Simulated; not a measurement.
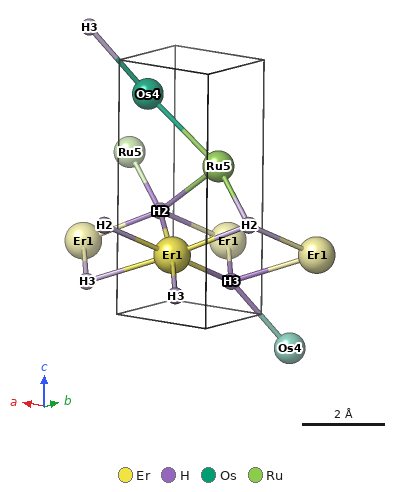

Fig. 1: The structure as given in the input (ball-and-stick view of the reduced cell, seen slightly off an axis; neighbours outside the cell are drawn fainter; atoms are numbered from 1 in the order of the input).

Run report: ErOsRuH2, density-of-states calculation (part 1 of 2)

The run: density-of-states calculation of ErOsRuH2 (interface cell, 5 atoms in the cell). Method and program: DFT with r2SCAN, PAW plane waves, U = 7.58 eV, J = 0.94 eV on Er f, no spin polarisation.

The structure is a generated stack of layers. It belongs to a series of runs on one base structure; here: another self-consistent electronic state. Figures and captions count atoms from 1; the log counts them from 0 in places.

Log:
```
Warning: output.forces, output.stress, relax.cell or npt_langevin: where a Kohn–Sham band that disperses or a degenerate level is filled in part under the method tetrahedron, the forces or the stress that this run publishes need not agree with its energy (scf.occupations.method in the input reference, under Limitations); prefer a smearing scheme for the forces or the stress
Er: projections on atomic orbitals take those of the free atom [Kr 4d10] 4f12 5s2 5p6 5d0 6s2, of charge +0.00 (hamiltonian.pseudopotentials.projection_atoms); the dataset's partial waves leave at most 1.3e-4 of an orbital's norm unspanned inside its sphere
H: projections on atomic orbitals take those of the free atom 1s1, of charge +0.00 (hamiltonian.pseudopotentials.projection_atoms); the dataset's partial waves leave at most 1.2e-11 of an orbital's norm unspanned inside its sphere
Os: projections on atomic orbitals take those of the free atom [Kr 4d10 4f14] 5s2 5p6 5d6 6s2, of charge +0.00 (hamiltonian.pseudopotentials.projection_atoms); the dataset's partial waves leave at most 7.8e-5 of an orbital's norm unspanned inside its sphere
Ru: projections on atomic orbitals take those of the free atom [Ar 3d10] 4s2 4p6 4d7 5s1, of charge +0.00 (hamiltonian.pseudopotentials.projection_atoms); the dataset's partial waves leave at most 8.1e-6 of an orbital's norm unspanned inside its sphere
band count auto-derived: 35 (N_el = 56.0; filled up to band 28; 34 by the electrons, moments and atoms)
Engine: dft, x86_64-unknown-linux-gnu
Pseudopotentials: kind: paw
Pseudopotential: Er, paw, valence charge 22, recommended cutoff 500 eV (meta_gga), Er.paw
Pseudopotential: H, paw, valence charge 1, recommended cutoff 500 eV (meta_gga), H.paw
Pseudopotential: Os, paw, valence charge 16, recommended cutoff 500 eV (meta_gga), Os.paw
Pseudopotential: Ru, paw, valence charge 16, recommended cutoff 500 eV (meta_gga), Ru.paw
Functional definition: r2SCAN
  parameter k0 = 0.174
  parameter k1 = 0.065
  parameter a1 = 4.9479
  exchange = r2scan_x(k0 = k0, k1 = k1, a1 = a1)
  correlation = r2scan_c
Crystal: 5 atoms, lattice volume = 68.951 Å³
Basis set: ecut = 500 eV, 1755 PW (Γ), exchange–correlation on 108×108×192 points (64 copies of the dense FFT grid, shifted against one another)
Bands: 35, of which v1, the nominal top of the filled ones, is band 28 counted from 1 (27 counted from 0)
Symmetry: 1 space group operations
Space group: P1 (ITA 1), of the structure as read, at distance tolerance 4.1e-5 Å
k-points: 56 of 108 (time reversal used)
Non-local potential: Er, projectors of the file, l = 0: 3, l = 1: 2, l = 2: 2, l = 3: 3
Non-local potential: H, projectors of the file, l = 0: 2, l = 1: 1
Non-local potential: Os, projectors of the file, l = 0: 3, l = 1: 2, l = 2: 2, l = 3: 1
Non-local potential: Ru, projectors of the file, l = 0: 3, l = 1: 2, l = 2: 2, l = 3: 1
PAW form: soft (Blöchl's): semilocal exchange-correlation on the pseudo side does not see the compensation charge
PAW frozen core: Er, regenerated for the run's functional (the file was generated under x = pbe(κ = 0.804, μ = 0.2195149727645171), c = pbe(β = 0.06672455060314922))
PAW frozen core: Os, regenerated for the run's functional (the file was generated under x = pbe(κ = 0.804, μ = 0.2195149727645171), c = pbe(β = 0.06672455060314922))
PAW frozen core: Ru, regenerated for the run's functional (the file was generated under x = pbe(κ = 0.804, μ = 0.2195149727645171), c = pbe(β = 0.06672455060314922))
PAW one-centre angular grid: Er, 2702 points (default); XC on 160 Gauss nodes
PAW one-centre angular grid: H, 302 points (default); XC on 160 Gauss nodes
PAW one-centre angular grid: Os, 590 points (default); XC on 160 Gauss nodes
PAW one-centre angular grid: Ru, 590 points (default); XC on 160 Gauss nodes
Initial density: read from a saved state, or passed on in memory by an earlier SCF of this step, an earlier step, the calling program or the single point that the run made first
Initial wavefunctions: pseudopotential atomic-orbital guess
Functional: x = r2scan, c = r2scan; τ floored in thin density (d = 2e-4 eV/Å³)
iter 1 solved again at ethr=4.24e-5 eV; its pass at ethr=3.10e-3 eV (dr2=2.37e-2 eV) is discarded
SCF iter   1: F=—  HF=-29410.693096 eV  |F-HF|=—  |Δ(HF+E_count)|=         —  Δρ=1.27e-2  dr2=2.34e-2  dr2_τ=2.88e-2  ethr=4.24e-5  ⟨swp⟩=2.7  Hψ=13094  notcnv=0
preconditioner: auto → Kerker (q_TF=auto, 2.635 Å⁻¹)  [metal: no gap  n_scr=22 (ndim 8)  ℏωp=27.6 eV  f_vac=0.000]
SCF iter   2: F=—  HF=-29410.931477 eV  |F-HF|=—  |Δ(HF+E_count)|=   2.38e-1  Δρ=1.57e-2  dr2=1.65e-1  dr2_τ=6.73e-3  ethr=4.18e-5  ⟨swp⟩=4.1  Hψ=4921  notcnv=0  recentre
SCF iter   3: F=—  HF=-29410.880504 eV  |F-HF|=—  |Δ(HF+E_count)|=   5.10e-2  Δρ=8.73e-3  dr2=4.42e-3  dr2_τ=8.21e-3  ethr=4.18e-5  ⟨swp⟩=3.0  Hψ=4290  notcnv=0  defer=158
SCF iter   4: F=—  HF=-29410.924748 eV  |F-HF|=—  |Δ(HF+E_count)|=   4.42e-2  Δρ=5.28e-3  dr2=1.61e-3  dr2_τ=3.22e-3  ethr=7.89e-6  ⟨swp⟩=2.9  Hψ=3346  notcnv=0  defer=158
SCF iter   5: F=—  HF=-29410.953215 eV  |F-HF|=—  |Δ(HF+E_count)|=   2.85e-2  Δρ=1.17e-3  dr2=1.03e-3  dr2_τ=5.15e-5  ethr=2.87e-6  ⟨swp⟩=3.2  Hψ=4982  notcnv=0  defer=158
SCF iter   6: F=—  HF=-29410.953468 eV  |F-HF|=—  |Δ(HF+E_count)|=   2.53e-4  Δρ=4.06e-4  dr2=1.91e-4  dr2_τ=1.82e-5  ethr=1.85e-6  ⟨swp⟩=3.0  Hψ=3410  notcnv=0  defer=158
SCF iter   7: F=—  HF=-29410.953533 eV  |F-HF|=—  |Δ(HF+E_count)|=   6.45e-5  Δρ=3.13e-4  dr2=1.45e-4  dr2_τ=1.03e-5  ethr=3.41e-7  ⟨swp⟩=3.0  Hψ=3620  notcnv=0  defer=158
SCF iter   8: F=—  HF=-29410.953585 eV  |F-HF|=—  |Δ(HF+E_count)|=   5.27e-5  Δρ=4.71e-4  dr2=1.90e-4  dr2_τ=3.79e-6  ethr=2.59e-7  ⟨swp⟩=2.2  Hψ=3150  notcnv=0  defer=158
SCF iter   9: F=—  HF=-29410.953665 eV  |F-HF|=—  |Δ(HF+E_count)|=   7.98e-5  Δρ=2.74e-4  dr2=6.48e-5  dr2_τ=2.09e-6  ethr=2.59e-7  ⟨swp⟩=3.0  Hψ=3546  notcnv=0  defer=158
SCF iter  10: F=—  HF=-29410.953793 eV  |F-HF|=—  |Δ(HF+E_count)|=   1.28e-4  Δρ=5.39e-4  dr2=2.56e-4  dr2_τ=1.20e-6  ethr=1.16e-7  ⟨swp⟩=3.0  Hψ=3930  notcnv=0  defer=158  recentre
SCF iter  11: F=—  HF=-29410.953738 eV  |F-HF|=—  |Δ(HF+E_count)|=   5.52e-5  Δρ=1.39e-4  dr2=9.97e-6  dr2_τ=3.55e-7  ethr=1.16e-7  ⟨swp⟩=3.0  Hψ=3699  notcnv=0  defer=158
SCF iter  12: F=—  HF=-29410.953889 eV  |F-HF|=—  |Δ(HF+E_count)|=   1.51e-4  Δρ=2.05e-4  dr2=3.05e-5  dr2_τ=3.61e-7  ethr=1.78e-8  ⟨swp⟩=3.0  Hψ=5145  notcnv=0  defer=158
SCF iter  13: F=—  HF=-29410.954055 eV  |F-HF|=—  |Δ(HF+E_count)|=   1.66e-4  Δρ=6.05e-5  dr2=1.33e-6  dr2_τ=5.60e-8  ethr=1.78e-8  ⟨swp⟩=3.1  Hψ=4806  notcnv=0  defer=159
SCF iter  14: F=—  HF=-29410.954031 eV  |F-HF|=—  |Δ(HF+E_count)|=   2.34e-5  Δρ=5.04e-5  dr2=6.46e-7  dr2_τ=2.86e-8  ethr=2.37e-9  ⟨swp⟩=3.1  Hψ=4613  notcnv=0  defer=158
SCF iter  15: F=—  HF=-29410.954129 eV  |F-HF|=—  |Δ(HF+E_count)|=   9.73e-5  Δρ=4.82e-5  dr2=2.73e-7  dr2_τ=9.83e-9  ethr=1.15e-9  ⟨swp⟩=3.7  Hψ=5342  notcnv=0  defer=159
SCF iter  16: F=—  HF=-29410.954215 eV  |F-HF|=—  |Δ(HF+E_count)|=   8.61e-5  Δρ=4.76e-5  dr2=2.75e-7  dr2_τ=1.51e-8  ethr=4.88e-10  ⟨swp⟩=5.2  Hψ=6652  notcnv=0  defer=159
SCF iter  17: F=—  HF=-29410.954405 eV  |F-HF|=—  |Δ(HF+E_count)|=   1.90e-4  Δρ=4.94e-5  dr2=4.98e-7  dr2_τ=1.17e-8  ethr=4.88e-10  ⟨swp⟩=7.3  Hψ=9530  notcnv=0  defer=158
SCF iter  18: F=—  HF=-29410.954531 eV  |F-HF|=—  |Δ(HF+E_count)|=   1.26e-4  Δρ=4.66e-5  dr2=2.73e-7  dr2_τ=1.34e-8  ethr=4.88e-10  ⟨swp⟩=5.7  Hψ=7327  notcnv=0  defer=158
SCF iter  19: F=—  HF=-29410.954678 eV  |F-HF|=—  |Δ(HF+E_count)|=   1.47e-4  Δρ=4.53e-5  dr2=2.08e-7  dr2_τ=2.60e-8  ethr=4.88e-10  ⟨swp⟩=6.3  Hψ=8315  notcnv=0  defer=158
SCF iter  20: F=—  HF=-29410.954934 eV  |F-HF|=—  |Δ(HF+E_count)|=   2.56e-4  Δρ=4.97e-5  dr2=5.12e-7  dr2_τ=2.48e-8  ethr=3.72e-10  ⟨swp⟩=7.2  Hψ=9991  notcnv=0  defer=158
SCF iter  21: F=—  HF=-29410.955864 eV  |F-HF|=—  |Δ(HF+E_count)|=   9.30e-4  Δρ=3.79e-4  dr2=5.09e-5  dr2_τ=3.61e-7  ethr=3.72e-10  ⟨swp⟩=8.6  Hψ=12626  notcnv=0  defer=158  recentre
SCF iter  22: F=—  HF=-29410.955786 eV  |F-HF|=—  |Δ(HF+E_count)|=   7.80e-5  Δρ=3.76e-4  dr2=4.75e-5  dr2_τ=3.59e-7  ethr=3.72e-10  ⟨swp⟩=5.1  Hψ=6520  notcnv=0  defer=158
SCF iter  23: F=—  HF=-29410.956024 eV  |F-HF|=—  |Δ(HF+E_count)|=   2.38e-4  Δρ=5.03e-4  dr2=7.04e-5  dr2_τ=1.33e-6  ethr=3.72e-10  ⟨swp⟩=8.4  Hψ=12635  notcnv=0  defer=161  recentre
SCF iter  24: F=—  HF=-29410.956050 eV  |F-HF|=—  |Δ(HF+E_count)|=   2.65e-5  Δρ=5.58e-4  dr2=2.22e-4  dr2_τ=1.01e-6  ethr=3.72e-10  ⟨swp⟩=7.7  Hψ=10901  notcnv=0  defer=159
SCF iter  25: F=—  HF=-29410.956332 eV  |F-HF|=—  |Δ(HF+E_count)|=   2.82e-4  Δρ=8.59e-4  dr2=2.68e-4  dr2_τ=2.01e-6  ethr=3.72e-10  ⟨swp⟩=8.2  Hψ=12269  notcnv=0  defer=158  recentre
SCF iter  26: F=—  HF=-29410.954552 eV  |F-HF|=—  |Δ(HF+E_count)|=   1.78e-3  Δρ=1.57e-4  dr2=9.05e-6  dr2_τ=8.05e-8  ethr=3.72e-10  ⟨swp⟩=8.7  Hψ=13436  notcnv=0  defer=157
SCF iter  27: F=—  HF=-29410.955119 eV  |F-HF|=—  |Δ(HF+E_count)|=   5.67e-4  Δρ=1.66e-4  dr2=6.75e-6  dr2_τ=1.37e-7  ethr=3.72e-10  ⟨swp⟩=7.3  Hψ=10013  notcnv=0  defer=131
SCF iter  28: F=—  HF=-29410.955677 eV  |F-HF|=—  |Δ(HF+E_count)|=   5.59e-4  Δρ=1.96e-4  dr2=1.44e-5  dr2_τ=5.91e-7  ethr=3.72e-10  ⟨swp⟩=8.5  Hψ=11842  notcnv=0  defer=142
SCF iter  29: F=—  HF=-29410.956495 eV  |F-HF|=—  |Δ(HF+E_count)|=   8.18e-4  Δρ=3.10e-4  dr2=3.50e-5  dr2_τ=5.06e-7  ethr=3.72e-10  ⟨swp⟩=8.6  Hψ=12283  notcnv=0  defer=134  recentre
SCF iter  30: F=—  HF=-29410.955889 eV  |F-HF|=—  |Δ(HF+E_count)|=   6.07e-4  Δρ=5.92e-4  dr2=9.66e-5  dr2_τ=8.23e-7  ethr=3.72e-10  ⟨swp⟩=7.0  Hψ=9045  notcnv=0  defer=138
SCF iter  31: F=—  HF=-29410.953045 eV  |F-HF|=—  |Δ(HF+E_count)|=   2.84e-3  Δρ=1.59e-3  dr2=6.14e-4  dr2_τ=5.09e-6  ethr=3.72e-10  ⟨swp⟩=9.1  Hψ=12646  notcnv=0  defer=121  recentre
SCF iter  32: F=—  HF=-29410.957073 eV  |F-HF|=—  |Δ(HF+E_count)|=   4.03e-3  Δρ=1.32e-4  dr2=8.13e-6  dr2_τ=1.22e-7  ethr=3.72e-10  ⟨swp⟩=9.2  Hψ=13656  notcnv=0  defer=110
SCF iter  33: F=—  HF=-29410.957152 eV  |F-HF|=—  |Δ(HF+E_count)|=   7.93e-5  Δρ=1.10e-3  dr2=4.10e-4  dr2_τ=2.78e-6  ethr=3.72e-10  ⟨swp⟩=6.9  Hψ=10212  notcnv=0  defer=111  recentre
SCF iter  34: F=—  HF=-29410.955885 eV  |F-HF|=—  |Δ(HF+E_count)|=   1.27e-3  Δρ=6.80e-4  dr2=1.52e-4  dr2_τ=1.13e-6  ethr=3.72e-10  ⟨swp⟩=9.4  Hψ=13451  notcnv=0  defer=102
SCF iter  35: F=—  HF=-29410.956819 eV  |F-HF|=—  |Δ(HF+E_count)|=   9.34e-4  Δρ=2.57e-4  dr2=2.13e-5  dr2_τ=1.78e-7  ethr=3.72e-10  ⟨swp⟩=7.3  Hψ=9873  notcnv=0  defer=118
SCF iter  36: F=—  HF=-29410.957531 eV  |F-HF|=—  |Δ(HF+E_count)|=   7.12e-4  Δρ=1.43e-4  dr2=1.16e-5  dr2_τ=3.48e-7  ethr=3.72e-10  ⟨swp⟩=9.0  Hψ=12351  notcnv=0  defer=111
SCF iter  37: F=—  HF=-29410.957129 eV  |F-HF|=—  |Δ(HF+E_count)|=   4.02e-4  Δρ=1.81e-4  dr2=9.91e-6  dr2_τ=1.16e-7  ethr=3.72e-10  ⟨swp⟩=8.1  Hψ=10466  notcnv=0  defer=116
SCF iter  38: F=—  HF=-29410.957279 eV  |F-HF|=—  |Δ(HF+E_count)|=   1.50e-4  Δρ=2.50e-4  dr2=3.41e-5  dr2_τ=4.74e-7  ethr=3.72e-10  ⟨swp⟩=6.1  Hψ=8499  notcnv=0  defer=106
SCF iter  39: F=—  HF=-29410.957301 eV  |F-HF|=—  |Δ(HF+E_count)|=   2.15e-5  Δρ=2.48e-4  dr2=1.57e-5  dr2_τ=3.57e-7  ethr=3.72e-10  ⟨swp⟩=4.6  Hψ=6007  notcnv=0  defer=107
SCF iter  40: F=—  HF=-29410.957465 eV  |F-HF|=—  |Δ(HF+E_count)|=   1.64e-4  Δρ=2.79e-4  dr2=3.00e-5  dr2_τ=2.22e-7  ethr=3.72e-10  ⟨swp⟩=6.6  Hψ=9130  notcnv=0  defer=107
SCF iter  41: F=—  HF=-29410.957555 eV  |F-HF|=—  |Δ(HF+E_count)|=   8.97e-5  Δρ=2.74e-4  dr2=2.86e-5  dr2_τ=2.53e-7  ethr=3.72e-10  ⟨swp⟩=5.2  Hψ=6988  notcnv=0  defer=103
SCF iter  42: F=—  HF=-29410.957250 eV  |F-HF|=—  |Δ(HF+E_count)|=   3.05e-4  Δρ=3.58e-4  dr2=5.26e-5  dr2_τ=3.33e-7  ethr=3.72e-10  ⟨swp⟩=7.6  Hψ=10227  notcnv=0  defer=116
SCF iter  43: F=—  HF=-29410.957665 eV  |F-HF|=—  |Δ(HF+E_count)|=   4.15e-4  Δρ=1.12e-4  dr2=3.21e-6  dr2_τ=1.02e-7  ethr=3.72e-10  ⟨swp⟩=8.2  Hψ=10344  notcnv=0  defer=124
SCF iter  44: F=—  HF=-29410.958098 eV  |F-HF|=—  |Δ(HF+E_count)|=   4.33e-4  Δρ=1.30e-4  dr2=3.52e-6  dr2_τ=1.38e-7  ethr=3.72e-10  ⟨swp⟩=8.1  Hψ=10416  notcnv=0  defer=121
SCF iter  45: F=—  HF=-29410.958336 eV  |F-HF|=—  |Δ(HF+E_count)|=   2.38e-4  Δρ=1.31e-4  dr2=8.00e-6  dr2_τ=2.20e-7  ethr=3.72e-10  ⟨swp⟩=6.7  Hψ=9586  notcnv=0  defer=105
SCF iter  46: F=—  HF=-29410.958477 eV  |F-HF|=—  |Δ(HF+E_count)|=   1.41e-4  Δρ=1.72e-4  dr2=2.78e-5  dr2_τ=1.86e-6  ethr=3.72e-10  ⟨swp⟩=6.2  Hψ=8465  notcnv=0  defer=107  recentre
SCF iter  47: F=—  HF=-29410.958565 eV  |F-HF|=—  |Δ(HF+E_count)|=   8.79e-5  Δρ=2.19e-4  dr2=2.82e-5  dr2_τ=6.53e-7  ethr=3.72e-10  ⟨swp⟩=6.1  Hψ=8006  notcnv=0  defer=107
SCF iter  48: F=—  HF=-29410.958684 eV  |F-HF|=—  |Δ(HF+E_count)|=   1.19e-4  Δρ=1.55e-4  dr2=6.37e-6  dr2_τ=1.79e-7  ethr=3.72e-10  ⟨swp⟩=7.1  Hψ=9569  notcnv=0  defer=113
SCF iter  49: F=—  HF=-29410.959166 eV  |F-HF|=—  |Δ(HF+E_count)|=   4.82e-4  Δρ=2.42e-4  dr2=2.49e-5  dr2_τ=2.10e-7  ethr=3.72e-10  ⟨swp⟩=8.5  Hψ=11143  notcnv=0  defer=124
SCF iter  50: F=—  HF=-29410.959417 eV  |F-HF|=—  |Δ(HF+E_count)|=   2.51e-4  Δρ=7.21e-4  dr2=2.06e-4  dr2_τ=1.33e-6  ethr=3.72e-10  ⟨swp⟩=8.8  Hψ=11964  notcnv=0  defer=121  recentre
SCF iter  51: F=—  HF=-29410.959910 eV  |F-HF|=—  |Δ(HF+E_count)|=   4.93e-4  Δρ=2.32e-4  dr2=2.41e-5  dr2_τ=2.63e-7  ethr=3.72e-10  ⟨swp⟩=6.9  Hψ=9042  notcnv=0  defer=119
SCF iter  52: F=—  HF=-29410.960200 eV  |F-HF|=—  |Δ(HF+E_count)|=   2.89e-4  Δρ=5.98e-4  dr2=1.24e-4  dr2_τ=1.79e-6  ethr=3.72e-10  ⟨swp⟩=9.5  Hψ=13209  notcnv=0  defer=105  recentre
SCF iter  53: F=—  HF=-29410.960274 eV  |F-HF|=—  |Δ(HF+E_count)|=   7.45e-5  Δρ=3.40e-4  dr2=4.99e-5  dr2_τ=5.54e-7  ethr=3.72e-10  ⟨swp⟩=7.5  Hψ=9706  notcnv=0  defer=119
SCF iter  54: F=—  HF=-29410.959835 eV  |F-HF|=—  |Δ(HF+E_count)|=   4.39e-4  Δρ=6.09e-4  dr2=1.17e-4  dr2_τ=2.16e-6  ethr=3.72e-10  ⟨swp⟩=8.3  Hψ=10295  notcnv=0  defer=130  recentre
SCF iter  55: F=—  HF=-29410.959390 eV  |F-HF|=—  |Δ(HF+E_count)|=   4.46e-4  Δρ=7.17e-4  dr2=1.46e-4  dr2_τ=2.66e-6  ethr=3.72e-10  ⟨swp⟩=6.5  Hψ=8914  notcnv=0  defer=114
SCF iter  56: F=—  HF=-29410.959756 eV  |F-HF|=—  |Δ(HF+E_count)|=   3.66e-4  Δρ=4.31e-4  dr2=8.85e-5  dr2_τ=2.00e-6  ethr=3.72e-10  ⟨swp⟩=6.2  Hψ=7466  notcnv=0  defer=129
SCF iter  57: F=—  HF=-29410.960185 eV  |F-HF|=—  |Δ(HF+E_count)|=   4.29e-4  Δρ=1.65e-4  dr2=5.23e-6  dr2_τ=1.54e-7  ethr=3.72e-10  ⟨swp⟩=7.9  Hψ=10486  notcnv=0  defer=123
SCF iter  58: F=—  HF=-29410.960336 eV  |F-HF|=—  |Δ(HF+E_count)|=   1.51e-4  Δρ=3.91e-4  dr2=5.06e-5  dr2_τ=2.95e-6  ethr=3.72e-10  ⟨swp⟩=8.1  Hψ=10717  notcnv=0  defer=115  recentre
SCF iter  59: F=—  HF=-29410.960367 eV  |F-HF|=—  |Δ(HF+E_count)|=   3.10e-5  Δρ=7.17e-5  dr2=1.92e-6  dr2_τ=6.96e-8  ethr=3.72e-10  ⟨swp⟩=7.0  Hψ=9172  notcnv=0  defer=117
SCF iter  60: F=—  HF=-29410.960935 eV  |F-HF|=—  |Δ(HF+E_count)|=   5.68e-4  Δρ=3.41e-4  dr2=5.75e-5  dr2_τ=4.64e-7  ethr=3.72e-10  ⟨swp⟩=9.0  Hψ=12703  notcnv=0  defer=107  recentre
SCF iter  61: F=—  HF=-29410.960320 eV  |F-HF|=—  |Δ(HF+E_count)|=   6.15e-4  Δρ=3.06e-4  dr2=3.49e-5  dr2_τ=5.74e-7  ethr=3.72e-10  ⟨swp⟩=9.2  Hψ=12343  notcnv=0  defer=112
SCF iter  62: F=—  HF=-29410.960567 eV  |F-HF|=—  |Δ(HF+E_count)|=   2.47e-4  Δρ=2.72e-4  dr2=2.66e-5  dr2_τ=3.81e-7  ethr=3.72e-10  ⟨swp⟩=7.2  Hψ=9307  notcnv=0  defer=115
SCF iter  63: F=—  HF=-29410.960806 eV  |F-HF|=—  |Δ(HF+E_count)|=   2.39e-4  Δρ=1.24e-4  dr2=4.77e-6  dr2_τ=8.14e-8  ethr=3.72e-10  ⟨swp⟩=7.6  Hψ=10000  notcnv=0  defer=116
SCF iter  64: F=—  HF=-29410.961214 eV  |F-HF|=—  |Δ(HF+E_count)|=   4.08e-4  Δρ=2.24e-4  dr2=1.61e-5  dr2_τ=2.18e-7  ethr=3.72e-10  ⟨swp⟩=9.4  Hψ=12480  notcnv=0  defer=115  recentre
SCF iter  65: F=—  HF=-29410.961051 eV  |F-HF|=—  |Δ(HF+E_count)|=   1.63e-4  Δρ=4.22e-4  dr2=7.33e-5  dr2_τ=9.85e-7  ethr=3.72e-10  ⟨swp⟩=6.1  Hψ=8086  notcnv=0  defer=102
SCF iter  66: F=—  HF=-29410.961354 eV  |F-HF|=—  |Δ(HF+E_count)|=   3.02e-4  Δρ=1.83e-4  dr2=1.95e-5  dr2_τ=4.99e-7  ethr=3.72e-10  ⟨swp⟩=7.7  Hψ=10030  notcnv=0  defer=112
SCF iter  67: F=—  HF=-29410.961782 eV  |F-HF|=—  |Δ(HF+E_count)|=   4.29e-4  Δρ=4.04e-4  dr2=6.87e-5  dr2_τ=7.24e-7  ethr=3.72e-10  ⟨swp⟩=9.2  Hψ=12912  notcnv=0  defer=106  recentre
SCF iter  68: F=—  HF=-29410.961687 eV  |F-HF|=—  |Δ(HF+E_count)|=   9.51e-5  Δρ=1.01e-4  dr2=1.76e-6  dr2_τ=4.07e-8  ethr=3.72e-10  ⟨swp⟩=7.7  Hψ=9451  notcnv=0  defer=127
SCF iter  69: F=—  HF=-29410.961779 eV  |F-HF|=—  |Δ(HF+E_count)|=   9.16e-5  Δρ=1.79e-4  dr2=1.05e-5  dr2_τ=1.83e-7  ethr=3.72e-10  ⟨swp⟩=6.2  Hψ=8589  notcnv=0  defer=99  recentre
SCF iter  70: F=—  HF=-29410.961779 eV  |F-HF|=—  |Δ(HF+E_count)|=   2.25e-7  Δρ=1.44e-4  dr2=5.45e-6  dr2_τ=5.91e-8  ethr=3.72e-10  ⟨swp⟩=4.3  Hψ=5586  notcnv=0  defer=104
SCF iter  71: F=—  HF=-29410.962147 eV  |F-HF|=—  |Δ(HF+E_count)|=   3.69e-4  Δρ=3.31e-4  dr2=4.91e-5  dr2_τ=3.58e-7  ethr=3.72e-10  ⟨swp⟩=9.8  Hψ=13486  notcnv=0  defer=107  recentre
SCF iter  72: F=—  HF=-29410.961974 eV  |F-HF|=—  |Δ(HF+E_count)|=   1.74e-4  Δρ=1.22e-4  dr2=6.80e-6  dr2_τ=5.91e-8  ethr=3.72e-10  ⟨swp⟩=8.1  Hψ=10484  notcnv=0  defer=119
SCF iter  73: F=—  HF=-29410.962309 eV  |F-HF|=—  |Δ(HF+E_count)|=   3.35e-4  Δρ=2.10e-4  dr2=1.07e-5  dr2_τ=3.05e-7  ethr=3.72e-10  ⟨swp⟩=8.9  Hψ=12352  notcnv=0  defer=107  recentre
SCF iter  74: F=—  HF=-29410.962423 eV  |F-HF|=—  |Δ(HF+E_count)|=   1.15e-4  Δρ=1.42e-4  dr2=9.08e-6  dr2_τ=8.03e-8  ethr=3.72e-10  ⟨swp⟩=6.4  Hψ=8929  notcnv=0  defer=98
SCF iter  75: F=—  HF=-29410.962375 eV  |F-HF|=—  |Δ(HF+E_count)|=   4.84e-5  Δρ=6.19e-4  dr2=1.19e-4  dr2_τ=1.01e-6  ethr=3.72e-10  ⟨swp⟩=9.8  Hψ=13859  notcnv=0  defer=98  recentre
SCF iter  76: F=—  HF=-29410.962324 eV  |F-HF|=—  |Δ(HF+E_count)|=   5.10e-5  Δρ=1.82e-4  dr2=1.65e-5  dr2_τ=1.31e-7  ethr=3.72e-10  ⟨swp⟩=8.8  Hψ=12248  notcnv=0  defer=98
```

The run behind this (5 atoms in its input) took 5.2 min of wall time on one thread (processor not recorded). The program was a development build.
